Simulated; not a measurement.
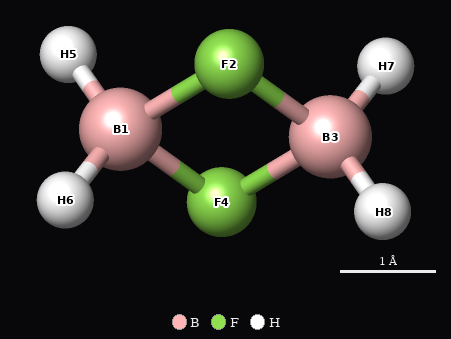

The input geometry (ball-and-stick view, seen at a tilt; atoms are numbered from 1 in the order of the input). Bond lengths as drawn: B–F 1.54 Å and B–H 1.19 Å.

**Run report: B₂H₄F₂, geometry relaxation**

System: B₂H₄F₂.
Method: MP2/6-31G*, RHF.

The geometry comes from this level: PBE0-D4/def2-TZVP. Figures and captions count atoms from 1; the log counts them from 0 in places.

Input
```yaml
basis:
  gaussian:
    orbitals: "6-31G*"
crystal:
  periodic: [false, false, false]
  atoms:
    - symbol: B
      position_ang: [-0.488000, 0.947300, -0.293800]
    - symbol: F
      position_ang: [0.637300, 0.536000, 0.670600]
    - symbol: B
      position_ang: [0.488000, -0.947200, 0.293900]
    - symbol: F
      position_ang: [-0.636800, -0.535900, -0.671100]
    - symbol: H
      position_ang: [-0.036000, 1.557300, -1.210300]
    - symbol: H
      position_ang: [-1.440200, 1.308400, 0.322000]
    - symbol: H
      position_ang: [1.440200, -1.309100, -0.321600]
    - symbol: H
      position_ang: [0.035400, -1.556800, 1.210300]
correlation:
  method: mp2
relax:
  f_tol: 0.002
output: {orbitals: {seedname: orbitals}}
```

Hardware: 1 thread of Arm Neoverse V1, 112 GiB of memory available, shared host.

Command:
```bash
dft run job.yaml --threads 1 --pin off --max-ram 3480MiB --events-out events.jsonl --progress --plain --runs-dir runs
```

The program's output
```
The last accepted step is kept in runs//last_step.txt (removed where the run ends without a failure and the disk answers)
Functional definition: HF
  name "HF"
  exchange = exact_x
  correlation = 0
these checks for a lower state are left out or cut short: cluster_reference
742 factors; integrals over basis functions are off by at most 2.8e-4 eV
mean field evaluation 1: about -6818.4227 eV, gradient 2.4e1 eV
mean field evaluation 2: about -6818.4234 eV, gradient 2.4e1 eV
mean field evaluation 4: about -6820.0039 eV, gradient 3.0e0 eV
mean field evaluation 8: about -6820.0274 eV, gradient 6.5e-3 eV
mean field -6820.02743415 eV, -250.6313854244 hartree, gradient 5.6e-6 eV, S^2 0.000000; 0 other end points of the search recorded, 0 dependent functions left out
4 core orbitals not correlated: weight in the atoms' cores, before any rotation towards them, 1.000 or more for the frozen orbitals, at most 0.000 for the correlated occupied ones
reference -6820.02743415 eV, -250.6313854244 hartree; 12, 12 occupied and 52, 52 virtual orbitals, 742 factors
second order -13.89043534 eV of doubles, -0.00000000 eV of singles
the calculation of the forces begins
relax step   1: F+E_penalty+E_count = -6833.91786948 eV  Δ(F+E_penalty+E_count) = +0.000e0 eV  max|allowed force component| = 5.525e-1 eV/Å  Δτ_max = 0.0000 Å  (37 SCF iters, accepted)
these checks for a lower state are left out or cut short: starts, cluster_reference, orbital_swaps, neighbouring_geometries, increment
742 factors; integrals over basis functions are off by at most 2.8e-4 eV
mean field evaluation 16: about -6820.0282 eV, gradient 2.2e-6 eV
mean field -6820.02815633 eV, -250.6314119642 hartree, gradient 2.7e-6 eV, S^2 0.000000; 0 other end points of the search recorded, 0 dependent functions left out
4 core orbitals not correlated: weight in the atoms' cores, before any rotation towards them, 1.000 or more for the frozen orbitals, at most 0.000 for the correlated occupied ones
reference -6820.02815633 eV, -250.6314119642 hartree; 12, 12 occupied and 52, 52 virtual orbitals, 742 factors
second order -13.90303258 eV of doubles, -0.00000000 eV of singles
the calculation of the forces begins
relax step   2: F+E_penalty+E_count = -6833.93118891 eV  Δ(F+E_penalty+E_count) = -1.332e-2 eV  max|allowed force component| = 3.390e-1 eV/Å  Δτ_max = 0.0111 Å  (32 SCF iters, accepted)
these checks for a lower state are left out or cut short: starts, cluster_reference, orbital_swaps, neighbouring_geometries, increment
742 factors; integrals over basis functions are off by at most 2.9e-4 eV
mean field -6820.02013579 eV, -250.6311172146 hartree, gradient 2.8e-6 eV, S^2 0.000000; 0 other end points of the search recorded, 0 dependent functions left out
4 core orbitals not correlated: weight in the atoms' cores, before any rotation towards them, 1.000 or more for the frozen orbitals, at most 0.000 for the correlated occupied ones
reference -6820.02013579 eV, -250.6311172146 hartree; 12, 12 occupied and 52, 52 virtual orbitals, 742 factors
second order -13.91749154 eV of doubles, -0.00000000 eV of singles
the calculation of the forces begins
relax step   3: F+E_penalty+E_count = -6833.93762733 eV  Δ(F+E_penalty+E_count) = -6.438e-3 eV  max|allowed force component| = 3.013e-2 eV/Å  Δτ_max = 0.0108 Å  (32 SCF iters, accepted)
these checks for a lower state are left out or cut short: starts, cluster_reference, orbital_swaps, neighbouring_geometries, increment
742 factors; integrals over basis functions are off by at most 2.9e-4 eV
mean field evaluation 32: about -6820.0185 eV, gradient 3.1e-5 eV
mean field -6820.01875881 eV, -250.6310666116 hartree, gradient 1.1e-6 eV, S^2 0.000000; 0 other end points of the search recorded, 0 dependent functions left out
4 core orbitals not correlated: weight in the atoms' cores, before any rotation towards them, 1.000 or more for the frozen orbitals, at most 0.000 for the correlated occupied ones
reference -6820.01875881 eV, -250.6310666116 hartree; 12, 12 occupied and 52, 52 virtual orbitals, 742 factors
second order -13.91895358 eV of doubles, -0.00000000 eV of singles
the calculation of the forces begins
relax step   4: F+E_penalty+E_count = -6833.93771239 eV  Δ(F+E_penalty+E_count) = -8.506e-5 eV  max|allowed force component| = 1.503e-3 eV/Å  Δτ_max = 0.0019 Å  (34 SCF iters, accepted)
```

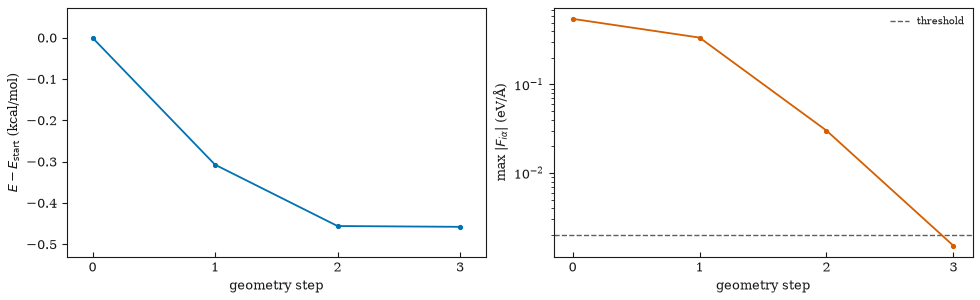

Progress of the relaxation, step by step (the first geometry is step 0 here and step 1 in the log).

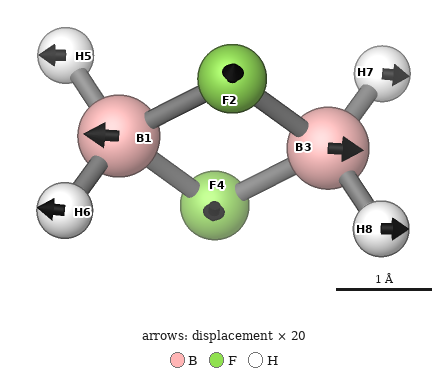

The starting structure with the displacements as black arrows, magnified 20 times (ball-and-stick view, seen at a tilt). The two geometries are laid on each other by the best rigid fit. The largest moves after the best rigid fit, 0.019 Å, are those of B1 and B3. By element the largest moves are B 0.019 Å, H 0.015 Å, F 0.013 Å. Distances before and after: B1–F2 1.538 → 1.561 Å. Over 3 geometry steps the energy falls by 0.46 kcal/mol. The largest force component goes from 0.55 to 0.0015 eV/Å. (Atoms are counted from 1 in the order of the input.)

```
these checks for a lower state are left out or cut short: cluster_reference
742 factors; integrals over basis functions are off by at most 2.9e-4 eV
mean field -6820.01875881 eV, -250.6310666116 hartree, gradient 1.1e-6 eV, S^2 0.000000; 1 other end points of the search recorded, 0 dependent functions left out
4 core orbitals not correlated: weight in the atoms' cores, before any rotation towards them, 1.000 or more for the frozen orbitals, at most 0.000 for the correlated occupied ones
reference -6820.01875881 eV, -250.6310666116 hartree; 12, 12 occupied and 52, 52 virtual orbitals, 742 factors
second order -13.91895358 eV of doubles, -0.00000000 eV of singles
the calculation of the forces begins
Total energy: -6833.93771239 eV, -251.1425787210 hartree
Atom 0 at    -0.496349     0.963630    -0.298829 Å, force    -0.000376     0.001329    -0.000123 eV/Å
Atom 1 at     0.645066     0.542724     0.679050 Å, force    -0.000905    -0.000454    -0.000820 eV/Å
Atom 2 at     0.496345    -0.963617     0.298838 Å, force     0.000126    -0.001503    -0.000114 eV/Å
Atom 3 at    -0.644816    -0.542663    -0.679307 Å, force     0.000753     0.000386     0.000837 eV/Å
Atom 4 at    -0.042958     1.569758    -1.213615 Å, force    -0.000226    -0.000993     0.001026 eV/Å
Atom 5 at    -1.446167     1.321332     0.317362 Å, force     0.001187    -0.000746    -0.000513 eV/Å
Atom 6 at     1.446158    -1.321687    -0.317140 Å, force    -0.000974     0.000861     0.000617 eV/Å
Atom 7 at     0.042621    -1.569478     1.213641 Å, force     0.000415     0.001121    -0.000911 eV/Å
Dipole moment:     0.000014     0.000007     0.000001 e Å
Checks for a lower state left out: cluster_reference
```

Trajectory as extended XYZ (Å, eV, eV/Å), 4 frames, from step=1 to step=4
```
8
Properties=species:S:1:pos:R:3:forces:R:3 step=1 energy=-6833.91787
B    -0.4880    0.9473   -0.2938   -0.2822   0.5499  -0.1712
F     0.6373    0.5360    0.6706    0.3511   0.2981   0.3706
B     0.4880   -0.9472    0.2939    0.2837  -0.5525   0.1666
F    -0.6368   -0.5359   -0.6711   -0.3512  -0.2968  -0.3696
H    -0.0360    1.5573   -1.2103   -0.0394  -0.0046   0.0417
H    -1.4402    1.3084    0.3220    0.0370   0.0092  -0.0419
H     1.4402   -1.3091   -0.3216   -0.0381  -0.0080   0.0436
H     0.0354   -1.5568    1.2103    0.0391   0.0047  -0.0398
8
Properties=species:S:1:pos:R:3:forces:R:3 step=2 energy=-6833.93119
B    -0.4915    0.9540   -0.2959   -0.1731   0.3382  -0.1038
F     0.6406    0.5388    0.6742    0.1885   0.1606   0.1986
B     0.4914   -0.9539    0.2959    0.1736  -0.3390   0.1037
F    -0.6403   -0.5388   -0.6747   -0.1880  -0.1595  -0.1984
H    -0.0428    1.5660   -1.2107    0.0036  -0.0191   0.0115
H    -1.4427    1.3179    0.3168    0.0145  -0.0169  -0.0006
H     1.4427   -1.3185   -0.3164   -0.0152   0.0171   0.0005
H     0.0423   -1.5655    1.2108   -0.0038   0.0186  -0.0115
8
Properties=species:S:1:pos:R:3:forces:R:3 step=3 energy=-6833.93763
B    -0.4962    0.9632   -0.2987   -0.0149   0.0295  -0.0088
F     0.6445    0.5422    0.6784    0.0154   0.0136   0.0164
B     0.4962   -0.9632    0.2988    0.0140  -0.0301   0.0084
F    -0.6442   -0.5421   -0.6787   -0.0156  -0.0137  -0.0164
H    -0.0444    1.5710   -1.2133    0.0078  -0.0086  -0.0003
H    -1.4462    1.3228    0.3162    0.0021  -0.0097   0.0061
H     1.4462   -1.3232   -0.3160   -0.0014   0.0100  -0.0059
H     0.0440   -1.5707    1.2133   -0.0073   0.0091   0.0004
8
Properties=species:S:1:pos:R:3:forces:R:3 step=4 energy=-6833.93771
B    -0.4963    0.9636   -0.2988   -0.0004   0.0013  -0.0001
F     0.6451    0.5427    0.6791   -0.0009  -0.0005  -0.0008
B     0.4963   -0.9636    0.2988    0.0001  -0.0015  -0.0001
F    -0.6448   -0.5427   -0.6793    0.0008   0.0004   0.0008
H    -0.0430    1.5698   -1.2136   -0.0002  -0.0010   0.0010
H    -1.4462    1.3213    0.3174    0.0012  -0.0007  -0.0005
H     1.4462   -1.3217   -0.3171   -0.0010   0.0009   0.0006
H     0.0426   -1.5695    1.2136    0.0004   0.0011  -0.0009
```

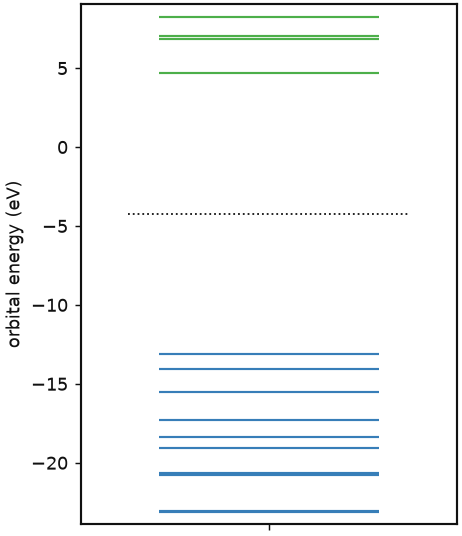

Orbital energies near the frontier (SCF reference); the dotted line parts filled from empty levels, and levels within 0.02 eV of each other stand side by side. Highest filled −13.13 eV, lowest empty 4.66 eV, 17.79 eV apart.

Summary

- outcome: converged
- total energy: −251.142579 hartree
- SCF energy: −250.631067 hartree
- MP2 energy: −251.142579 hartree
- correlation energy: −0.511512 hartree
- basis functions: 68
- largest force: 0.002 eV/Å
- SCF solution under orbital rotations: stable
- HOMO of the SCF reference: −13.13 eV
- LUMO of the SCF reference: 4.66 eV
- wall time: 8.4 s
- peak memory: 0.13 GiB
